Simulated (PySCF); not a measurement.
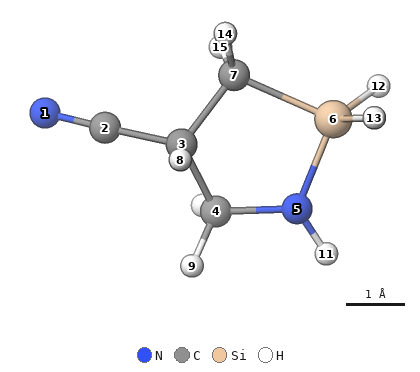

The input geometry (ball-and-stick view, seen at a tilt; atoms are numbered from 1 in the order of the input). Bond lengths as drawn: C–C 1.44 to 1.54 Å, C–H 1.09 to 1.10 Å, C–N 1.14 to 1.45 Å, C–Si 1.90 Å, H–N 1.01 Å, H–Si 1.46 to 1.47 Å and N–Si 1.72 Å.

## NMR shielding calculation of C4H8N2Si

System: C4H8N2Si.
Method: GIAO BP86/6-31G* NMR shielding, non-relativistic, gas phase (PySCF 2.14.0).

The geometry comes from this level: GFN2-xTB. It belongs to a series of runs on one base structure; here: BP86/6-31G*; conv 1e-11. Figures and captions count atoms from 1; the log counts them from 0 in places.

### Input file
```
{"job": {"kind": "nmr", "xc": "BP86", "basis": "6-31G*", "pop": false, "scf": {"conv": 1e-11}}, "charge": 0, "multiplicity": 1}
N     -2.647663     1.926845    -0.860347
C     -1.819427     1.337341    -0.335575
C     -0.751066     0.601291     0.286399
C     -0.892585    -0.909605     0.047467
N      0.391945    -1.480094     0.390039
Si     1.739510    -0.452781     0.112141
C      0.614677     1.037056    -0.262586
H     -0.778324     0.784929     1.366105
H     -1.678903    -1.331978     0.681981
H     -1.164076    -1.099044    -1.001649
H      0.413442    -2.485345     0.400235
H      2.583761    -0.779481    -1.040677
H      2.517655    -0.323189     1.344772
H      0.926277     1.976546     0.187108
H      0.540363     1.205498    -1.337326
```

The first line tells a small driver script what to run in PySCF; the rest is the geometry in Å.

Run on 1 CPU thread, shared host.

Run as:
```bash
OMP_NUM_THREADS=1 python <driver script> task.json out
```

### The program's output
```
final grid: 121720 points
cycle   1  E = -556.1136117314  dE =  8.002e-01  |g| = 6.588e-01  |ddm| = 3.888e+00
cycle   2  E = -555.7815957296  dE =  3.320e-01  |g| = 1.353e+00  |ddm| = 2.132e+00
cycle   3  E = -556.1914619479  dE = -4.099e-01  |g| = 3.548e-01  |ddm| = 1.537e+00
cycle   4  E = -556.2183234726  dE = -2.686e-02  |g| = 1.078e-01  |ddm| = 3.532e-01
cycle   5  E = -556.2209854252  dE = -2.662e-03  |g| = 2.776e-02  |ddm| = 1.375e-01
cycle   6  E = -556.2211511350  dE = -1.657e-04  |g| = 1.033e-02  |ddm| = 4.089e-02
cycle   7  E = -556.2211769143  dE = -2.578e-05  |g| = 2.129e-03  |ddm| = 1.190e-02
cycle   8  E = -556.2211782017  dE = -1.287e-06  |g| = 3.224e-04  |ddm| = 3.249e-03
cycle   9  E = -556.2211782369  dE = -3.513e-08  |g| = 8.989e-05  |ddm| = 6.039e-04
cycle  10  E = -556.2211782340  dE =  2.827e-09  |g| = 2.775e-05  |ddm| = 1.290e-04
cycle  11  E = -556.2211782342  dE = -1.573e-10  |g| = 1.185e-05  |ddm| = 3.478e-05
cycle  12  E = -556.2211782342  dE = -3.160e-11  |g| = 1.964e-06  |ddm| = 1.394e-05
cycle  13  E = -556.2211782342  dE = -3.297e-12  |g| = 4.520e-07  |ddm| = 2.760e-06
converged SCF energy = -556.2211782342

GIAO shielding tensors (ppm)
atom      isotropic    diamagn.    paramagn.     s11        s22        s33       span
  0 N       14.057     345.057    -331.000   -129.821   -119.958    291.951    421.772
  1 C       86.818     255.046    -168.228    -18.659    -12.319    291.433    310.092
  2 C      165.064     247.776     -82.712    148.990    166.324    179.880     30.890
  3 C      140.043     244.589    -104.546    115.381    138.312    166.436     51.055
  4 N      243.913     316.655     -72.743    198.880    223.298    309.560    110.680
  5 Si     410.508     883.184    -472.675    367.137    401.644    462.743     95.606
  6 C      175.216     247.609     -72.393    156.341    170.550    198.757     42.416
  7 H       29.584      29.080       0.505     26.212     27.108     35.433      9.221
  8 H       28.800      29.095      -0.295     23.967     28.396     34.035     10.068
  9 H       28.948      30.443      -1.495     24.029     28.223     34.593     10.565
 10 H       32.692      29.297       3.396     22.896     30.103     45.078     22.182
 11 H       26.956      29.614      -2.658     23.493     24.343     33.033      9.540
 12 H       27.067      29.603      -2.535     23.132     24.421     33.649     10.517
 13 H       30.784      29.249       1.535     26.604     28.307     37.440     10.837
 14 H       30.904      30.684       0.220     26.582     29.309     36.822     10.241
```

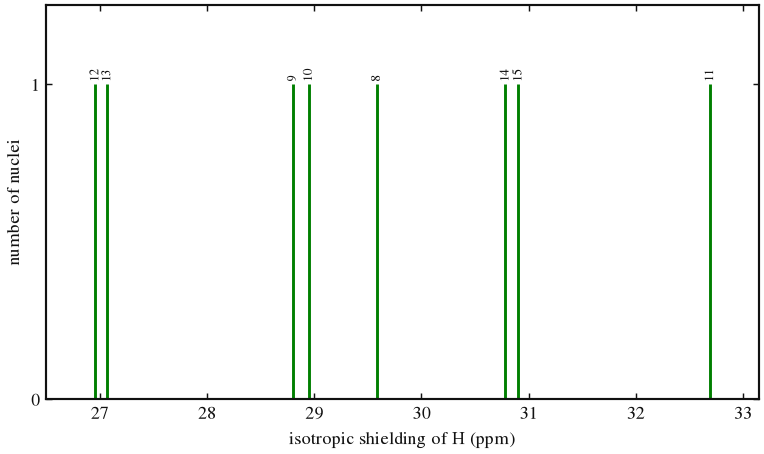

Isotropic shieldings of the hydrogen nuclei in this fixed geometry, labelled by atom number; shielding grows to the right, so chemical shift grows to the left. The least shielded is H12 (27.0 ppm), the most shielded H11 (32.7 ppm).

### Key numbers

```json
{"quantity": "outcome", "value": "converged"}
{"quantity": "total energy", "value": "−556.221178 hartree"}
{"quantity": "HOMO", "value": "−5.53 eV"}
{"quantity": "LUMO", "value": "−0.43 eV"}
{"quantity": "dipole moment", "value": "3.77 D"}
{"quantity": "isotropic shielding, N", "value": "14.1 to 243.9 ppm"}
{"quantity": "isotropic shielding, C", "value": "86.8 to 175.2 ppm"}
{"quantity": "isotropic shielding, Si", "value": "410.5 ppm"}
{"quantity": "isotropic shielding, H", "value": "27.0 to 32.7 ppm"}
{"quantity": "wall time", "value": "18 s"}
{"quantity": "peak memory", "value": "0.63 GiB"}
```

### Remarks

Settings chosen away from the usual ones: BP86/6-31G*; conv 1e-11.

Hardware: one thread of Arm Neoverse V2. The machine was shared with other jobs.
